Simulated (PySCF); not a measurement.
# C2HClF2 (SMILES FC(F)=CCl): wB97X/6-31G(d) (spherical functions)

What is the energy change on altering one bond length of C2HClF2 at wB97X/6-31G* (spherical functions)? The job is set up through a Python script.

The calculation is run with PySCF 2.14.0.

3 further runs of the same task are left out: 3 set aside as unsound or not needed.

### Step 1. The structure to begin with

C2HClF2: 6 atoms, total charge 0, spin state singlet. SMILES: `FC(F)=CCl`. The coordinates come from a PBE0-D4/def2-TZVP relaxation.

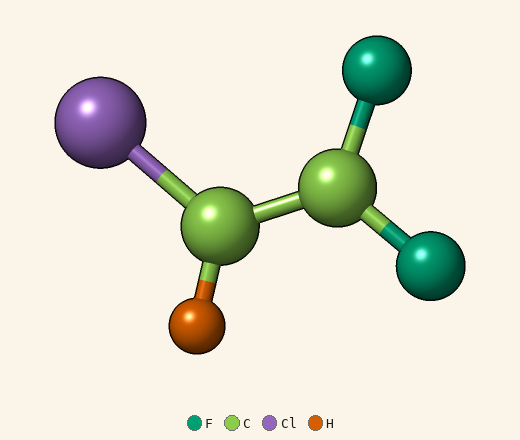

Viewed from a chosen angle; fluorine teal, carbon green, chlorine purple, hydrogen orange.

### Step 2. The energy at wB97X/6-31G(d) (spherical functions)

Input file start.xyz:

```xyz
6

F      0.901010    -0.810380     1.342040
C      0.267650    -0.562200     0.220370
F      0.192510    -1.632620    -0.522730
C     -0.218360     0.626770    -0.086550
Cl    -1.039010     0.926430    -1.552100
H     -0.103800     1.452000     0.598970
```

Input file job.py:

```python
from pyscf import gto, dft

system = gto.M(
    atom='start.xyz',
    max_memory=1860,
    verbose=3,
    basis='6-31g*',
)

myscf = dft.RKS(system, xc='wb97x')
myscf.conv_tol = 1e-10
myscf.grids.level = 5
myscf.kernel()
if not myscf.converged:
    myscf = myscf.newton().run(myscf.mo_coeff, myscf.mo_occ)

etot = myscf.e_tot
print(f'total energy: {etot:.8f} hartree')
```

The run is started by

```bash
$ OMP_NUM_THREADS=1 python job.py
```

The log of the run:

```text
converged SCF energy = -736.563692385117
total energy: -736.56369239 hartree
```

Run time: 20 s. Hardware: 1 thread of Intel Xeon at 2.70GHz, shared host; peak memory 0.39 GiB.

### Step 3. The distorted shape at the same level

Input file mol.xyz:

```xyz
6
C2HClF2
F      0.973904    -0.988707     1.388073
C      0.340544    -0.740527     0.266403
F      0.265404    -1.810947    -0.476697
C     -0.218360     0.626770    -0.086550
Cl    -1.039010     0.926430    -1.552100
H     -0.103800     1.452000     0.598970
```

Input file input.py:

```python
from pyscf import gto, dft

mol = gto.M(
    atom='mol.xyz',
    max_memory=1860,
    basis='6-31g*',
    spin=0,
    verbose=4,
)

ks = dft.RKS(mol, xc='wb97x')
ks.grids.level = 5
ks.conv_tol = 1e-10
ks.kernel()
if not ks.converged:
    ks = ks.newton().run(ks.mo_coeff, ks.mo_occ)

energy = ks.e_tot
print('E(%s) = %.9f' % ('WB97X', energy))
```

The run is started by

```bash
$ OMP_NUM_THREADS=1 python input.py
```

The log of the run:

```text
PySCF version 2.14.0

[... 77 lines left out ...]
converged SCF energy = -736.530994899571
E(WB97X) = -736.530994900
```

Wall time 22 s (1 thread of Intel Xeon at 2.70GHz, shared host); peak memory 0.39 GiB.

### Step 4. Summary of results

Level: wB97X/6-31G* (spherical functions).

| quantity | value |
| --- | --- |
| first shape: total energy | -736.56369 Eh |
| first shape: dipole moment | 1.10 D |
| first shape: HOMO energy | -9.54 eV |
| first shape: LUMO energy | 2.92 eV |
| first shape: HOMO–LUMO gap | 12.46 eV |
| distorted shape: total energy | -736.53099 Eh |
| distorted shape: dipole moment | 1.08 D |
| distorted shape: HOMO energy | -8.85 eV |
| distorted shape: LUMO energy | 1.77 eV |
| distorted shape: HOMO–LUMO gap | 10.63 eV |
| energy change with the C2–C4 bond stretched from 1.321 to 1.519 Å | 0.890 eV |

In words: With the C2–C4 bond stretched from 1.321 to 1.519 Å the energy rises by 0.89 eV (20.5 kcal/mol). The first shape isn't relaxed at this level, so the change isn't measured from a minimum. Mulliken charges (distorted shape) run from -0.42 on C4 to +0.62 on C2.
